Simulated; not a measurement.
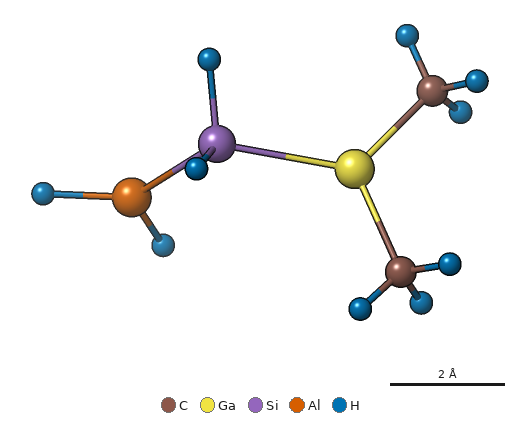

Starting structure of C2H10AlGaSi. Style: ball-and-stick. Shown at a tilt.

The start comes from GFN2-xTB.

All numbers below come from an electronic-structure code, RKS PBE0-D4/def2-TZVP.

Input
```yaml
crystal:
  periodic: [false, false, false]
  atoms:
    - {symbol: C, position_ang: [-1.563430, -0.391460, 1.795200]}
    - {symbol: Ga, position_ang: [0.158650, -0.352930, 0.664870]}
    - {symbol: C, position_ang: [1.373800, -2.001990, 0.897900]}
    - {symbol: Si, position_ang: [0.679080, 1.538790, -0.837900]}
    - {symbol: Al, position_ang: [-0.480880, 1.703210, -2.971130]}
    - {symbol: H, position_ang: [-1.341470, -0.628850, 2.842190]}
    - {symbol: H, position_ang: [-2.108530, 0.558480, 1.778640]}
    - {symbol: H, position_ang: [-2.248070, -1.166970, 1.432020]}
    - {symbol: H, position_ang: [2.303890, -1.945300, 0.322870]}
    - {symbol: H, position_ang: [0.849410, -2.914130, 0.590640]}
    - {symbol: H, position_ang: [1.643900, -2.129790, 1.952810]}
    - {symbol: H, position_ang: [2.172930, 1.554530, -0.974940]}
    - {symbol: H, position_ang: [0.476310, 2.763370, 0.007240]}
    - {symbol: H, position_ang: [-1.517740, 0.611970, -3.415640]}
    - {symbol: H, position_ang: [-0.397860, 2.801090, -4.084770]}
basis:
  gaussian: {orbitals: def2-TZVP}
hamiltonian: {xc: pbe0, dispersion: d4}
relax: {f_tol: 0.005, max_steps: 150}
```

Predict the outcome.

Over 54 accepted moves (60 points after the start) the energy falls by 0.271 eV. Largest force component: 0.75 eV/Å at the start, 0.0012 eV/Å at the end. The line search rejected the trial steps at points 9, 32, 41, 49, 52, 57 of the run, counted from 0. The forces were under the threshold at step 42 (counted from 0), but the run went on from there. The largest move after the best rigid fit is that of H15, 2.21 Å. Largest moves by element: H 2.21 Å, Al 0.32 Å, Si 0.28 Å, C 0.26 Å, Ga 0.07 Å. Near-neighbour distances that change, for instance: C1–Ga2 2.060 → 1.975 Å, Ga2–Si4 2.471 → 2.420 Å, Al5–H14 1.570 → 1.591 Å, Si4–H12 1.500 → 1.495 Å. Among the angles between lasting bonds that change: H14–Al5–H15 108.7° → 118.5°, Si4–Al5–H15 130.2° → 120.7°, Ga2–Si4–Al5 119.0° → 110.4°. Among other motions, groups turn about Si4–Al5 by about 90°, C1–Ga2 by about 30°, Ga2–C3 by about 25°. The run took about 24 core-minutes on a shared host.

Final geometry:

```xyz
15

C    -1.5484   -0.4355    1.7609
Ga    0.1250   -0.3270    0.7177
C     1.3826   -1.8490    0.6898
Si    0.5858    1.6506   -0.5982
Al   -0.3939    1.4389   -2.8178
H    -1.4871   -1.1873    2.5502
H    -1.8152    0.5269    2.2011
H    -2.3659   -0.7219    1.0904
H     2.0198   -1.8501   -0.1955
H     0.8517   -2.8019    0.7532
H     2.0349   -1.7809    1.5669
H     2.0636    1.8418   -0.7163
H     0.0262    2.8555    0.0869
H    -1.8956    1.8892   -3.0880
H     0.4163    0.7508   -4.0013
```

After the run, drawn alike:

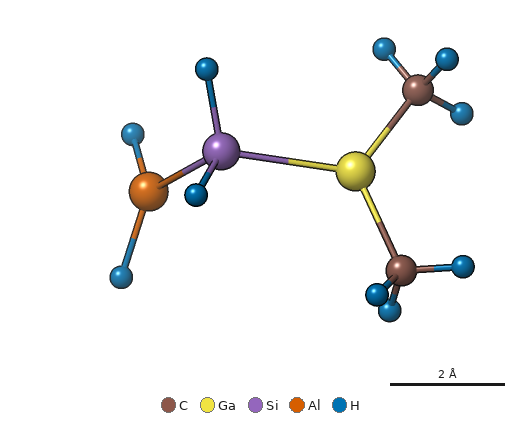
